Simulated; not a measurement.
# Na2MoS4: complex band structure, part 3 of 3

Wanted: the relaxed cell of Na2MoS4, its band edges and its decay constants. It is built by putting Na for Cu, Mo for W in the Cu2WS4 structure of space group I-42m, with the volume rescaled by atomic radii. The parent structure comes from the Materials Project.

PBEsol DFT, plane waves, PAW files (the session's first sound run).

So far, gap on path (eV): step 3 (band edges, PBEsol) 0.811; step 5 (LDA) 0.753.

The structure was built from a prototype and need not be the compound's stable phase.

## (6) Complex bands at another level

This step: LDA DFT, plane waves, PAW files; complex bands by layer matching along the plane's normal.

The complex bands at that level, over its own gap, at (0, 0) and (0.5, 0).

Input file input.yaml:

```yaml
crystal:
  lattice:
    - [6.926782486, 0.0, 0.0]
    - [0.0, 6.926782486, 0.0]
    - [3.463391243, 3.463391243, 3.665544387]
  atoms:
    - { symbol: Na, position: [0.0, 0.5, 0.0] }
    - { symbol: Na, position: [0.5, 0.0, 0.0] }
    - { symbol: Mo, position: [0.0, 0.0, 0.0] }
    - { symbol: S, position: [0.0064931369, 0.6433706578, 0.3501362053] }
    - { symbol: S, position: [0.6433706578, 0.0064931369, 0.3501362053] }
    - { symbol: S, position: [0.3566293422, 0.3566293422, 0.6498637947] }
    - { symbol: S, position: [0.9935068631, 0.9935068631, 0.6498637947] }
kpoints:
  mp_grid: { grid: [6, 6, 6] }
scf:
  occupations: { method: fixed }
hamiltonian:
  xc: lda
output:
  eigenvalues: true
  transmission:
    leads: [[0, 0]]
    kpoints: [[0.0, 0.0], [0.5, 0.0]]
    e_range: [-1.0, 1.75]
    de: 0.06
```

On the command line:

```console
$ dft run input.yaml --threads 2 --pin off --max-ram 4096MiB --backend cpu --events-out ev --progress --plain --runs-dir out
```

Numbers of over 12 decimals in the logs are rounded to 6 here.

The log of the run:

```text
[...]
Crystal: 7 atoms, lattice volume = 175.874 Å³
Basis set: ecut = 420 eV, 3481 PW (Γ)
Bands: 35, of which v1, the nominal top of the filled ones, is band 28 counted from 1 (27 counted from 0)
Symmetry: 8 space group operations
[...]
k-points: 30 of 216 (time reversal used)
[...]
SCF iter   1: F=—  HF=-11259.281519 eV  |F-HF|=—  |Δ(HF+E_count)|=         —  Δρ=6.83e-3  dr2=9.88e-2  ethr=1.77e-3  ⟨swp⟩=4.0  Hψ=3557  notcnv=0  defer=150
[...]
SCF iter   8: F=-11259.259427 eV  HF=-11259.259427 eV  |F-HF|=1.92e-8  |Δ(HF+E_count)|=   2.84e-7  Δρ=2.87e-6  dr2=4.91e-8  ethr=1.79e-10  ⟨swp⟩=9.4  Hψ=3796  notcnv=0
SCF 1 converged in 8 iterations: F = -11259.259427 eV  dr2 = 4.91e-8
[...]
transmission: 6 of 12 steps passed
transmission: 12 of 12 steps passed
SCF converged after 8 iterations
Free energy (F): -11259.259427 eV
[...]
Internal energy: -11259.259427 eV  (E = F + TS)
E sigma→0 (E₀):  -11259.259427 eV
Fermi energy:    3.329460 eV
[...]
--- Band table (eV; the first three rows and the last of 30) ---
  k-point 0: bands = [... 24 lower, 1.2184, 1.4632, 1.9415, 1.9415, 5.5978, 5.7764, 5.9377, 6.2399, ... 3 higher]
  k-point 1: bands = [... 24 lower, 1.8562, 1.9204, 2.2874, 2.2874, 5.2530, 5.2976, 5.9561, 6.3265, ... 3 higher]
  k-point 2: bands = [... 24 lower, 2.3050, 2.6685, 2.9831, 2.9831, 4.6128, 4.6761, 6.3300, 6.4847, ... 3 higher]
  k-point 29: bands = [... 24 lower, 1.9470, 2.3987, 2.4737, 2.8025, 5.0361, 5.2250, 5.8345, 6.0795, ... 3 higher]
--- Transmission ---
  basis      : 421 plane waves across, 6 finite elements along
  points     : 2, as listed
[...]
crystal 0  : S4Na2Mo1, at the sites [0, 0], period 3.6655 Å: whole cells are its period
[...]
channels       : 0.000000e0 a spin
[...]
slowest decay  : 0.1423 /Å at (0.0000, 0.0000)
```

Run time: 79 s. Hardware: 2 threads of Intel Xeon 6975P-C (Granite Rapids), shared host; peak memory 1.3 GiB.

This step gave:

```
level to which the leads are filled                       : 0.3764 eV from the Fermi level
decay constant at the filling level, zone centre          : 0.1423 Å⁻¹
decay constant at the filling level, slowest listed point : 0.1423 Å⁻¹
```

K parallel (0, 0); values up to 1.5 1/Å, a degenerate pair printed once or twice; energies at which all values exceed this have no row. Im kz of the slowest decaying states against energy, zero at the highest filled level on the SCF mesh:

| energy (eV) | decay 1 (Å⁻¹) | decay 2 (Å⁻¹) | decay 3 (Å⁻¹) | decay 4 (Å⁻¹) |
| --- | --- | --- | --- | --- |
| -1.000 | 0.219 | 0.475 | 0.762 | 0.851 |
| -0.820 | 0.148 | 0.310 | 0.464 | 0.787 |
| -0.580 | 0.342 | 0.386 | 0.455 | 0.796 |
| -0.400 | 0.407 | 0.427 | 0.451 | 0.780 |
| -0.220 | 0.441 | 0.447 | 0.459 | 0.772 |
| 0.020 | 0.0655 | 0.110 | 0.442 | 0.451 |
| 0.200 | 0.140 | 0.202 | 0.437 | 0.437 |
| 0.380 | 0.142 | 0.274 | 0.408 | 0.432 |
| 0.620 | 0.103 | 0.341 | 0.348 | 0.422 |
| 0.800 | 0.282 | 0.382 | 0.414 | 0.548 |
| 0.980 | 0.181 | 0.404 | 0.417 | 0.553 |
| 1.220 | 0.388 | 0.458 | 0.555 | 0.789 |
| 1.400 | 0.375 | 0.488 | 0.554 | 0.774 |
| 1.580 | 0.360 | 0.520 | 0.546 | 0.760 |

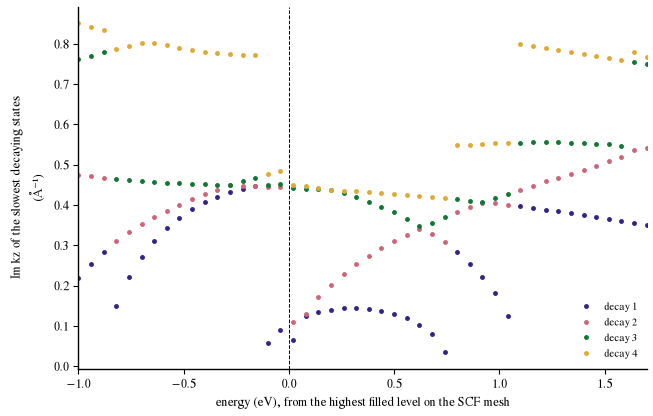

Im kz of the slowest decaying states, plotted against energy.

K parallel (0, 0). The Re kz of states that move upwards by energy, zero at the highest filled level on the SCF mesh:

| energy (eV) | channel 1 (Å⁻¹) | channel 2 (Å⁻¹) | channel 3 (Å⁻¹) | channel 4 (Å⁻¹) |
| --- | --- | --- | --- | --- |
| -1.000 | 0.304 | 0.304 | 0.444 | 0.595 |
| -0.820 | 0.379 | 0.379 | 0.511 | - |
| -0.580 | 0.473 | 0.473 | 0.603 | - |
| -0.400 | 0.548 | 0.548 | 0.676 | - |
| -0.220 | 0.634 | 0.634 | 0.763 | - |
| 0.020 | - | - | - | - |
| 0.200 | - | - | - | - |
| 0.380 | - | - | - | - |
| 0.620 | - | - | - | - |
| 0.800 | -0.789 | - | - | - |
| 0.980 | -0.693 | - | - | - |
| 1.220 | -0.659 | -0.596 | - | - |
| 1.400 | -0.540 | -0.527 | - | - |
| 1.580 | -0.456 | -0.445 | - | - |

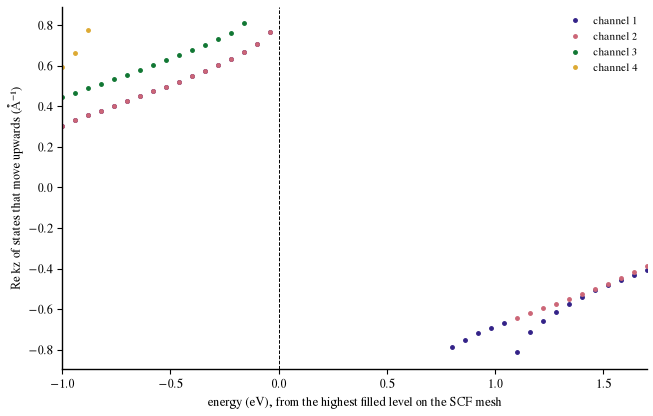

Re kz of states that move upwards against energy.

K parallel (0.5, 0); values up to 1.5 1/Å, a degenerate pair printed once or twice; energies at which all values exceed this have no row. Table of Im kz of the slowest decaying states by energy, zero at the highest filled level on the SCF mesh:

| energy (eV) | decay 1 (Å⁻¹) | decay 2 (Å⁻¹) | decay 3 (Å⁻¹) | decay 4 (Å⁻¹) |
| --- | --- | --- | --- | --- |
| -1.000 | 0.232 | 0.525 | 0.832 | 1.26 |
| -0.820 | 0.0466 | 0.260 | 0.521 | 0.812 |
| -0.580 | 0.194 | 0.241 | 0.498 | 0.563 |
| -0.400 | 0.316 | 0.370 | 0.546 | 0.801 |
| -0.220 | 0.179 | 0.352 | 0.422 | 0.560 |
| 0.020 | 0.259 | 0.372 | 0.459 | 0.571 |
| 0.200 | 0.289 | 0.377 | 0.475 | 0.575 |
| 0.380 | 0.304 | 0.375 | 0.484 | 0.577 |
| 0.620 | 0.308 | 0.365 | 0.487 | 0.576 |
| 0.800 | 0.298 | 0.351 | 0.485 | 0.574 |
| 0.980 | 0.277 | 0.329 | 0.478 | 0.570 |
| 1.220 | 0.218 | 0.277 | 0.463 | 0.561 |
| 1.400 | 0.0622 | 0.183 | 0.449 | 0.550 |
| 1.580 | 0.168 | 0.432 | 0.536 | 0.920 |

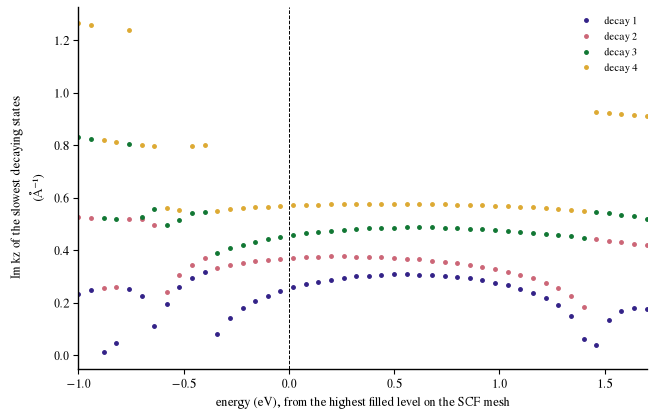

Im kz of the slowest decaying states, plotted against energy.

At the listed wavevectors the last open channel is at -0.04 eV and the next at +0.80 eV on the grid. At +0.38 eV, the grid energy nearest the filling level (the middle of the gap on the SCF mesh), the slowest state at the listed wavevectors decays with κ = 0.142 Å⁻¹, its amplitude falling by e over 7.0 Å; the first such run, plane (001), gave 0.152 Å⁻¹.

## (7) What came out

```yaml
band_gap: 0.811 eV
least_decay_constant_at_mid_gap_normal_to_001: 0.152 Å⁻¹
least_decay_constant_lda: 0.142 Å⁻¹
```

**Reading.** With PBEsol, the slowest decay at the wavevectors tried is κ = 0.152 Å⁻¹, normal to (001). Through such a film the transmission near mid-gap falls as exp(−2κd), a factor of ten every 7.6 Å. A free electron under a barrier of half the gap would need a mass of 0.22 mₑ to decay at this rate. With LDA the gap goes from 0.811 to 0.753 eV and the decay constant, over the first 2 listed wavevectors, from 0.152 to 0.142 Å⁻¹. The compound is made up by substitution; its stability against other phases and against distortions of the cell's symmetry was not tested. A semilocal functional narrows gaps, so real decay constants are likely larger.

[Logs are printed without paths, hosts, clocks, repeated set-up lines and the standing remarks that a program may print on its own settings, such as how far it seeks lower states.]

[Hosts, paths, dates, database ids (printed as entryN), source tags and the programs' standing remarks are cut or masked in the printed files.]

[New means built here by substitution; the compound itself may be known and measured.]
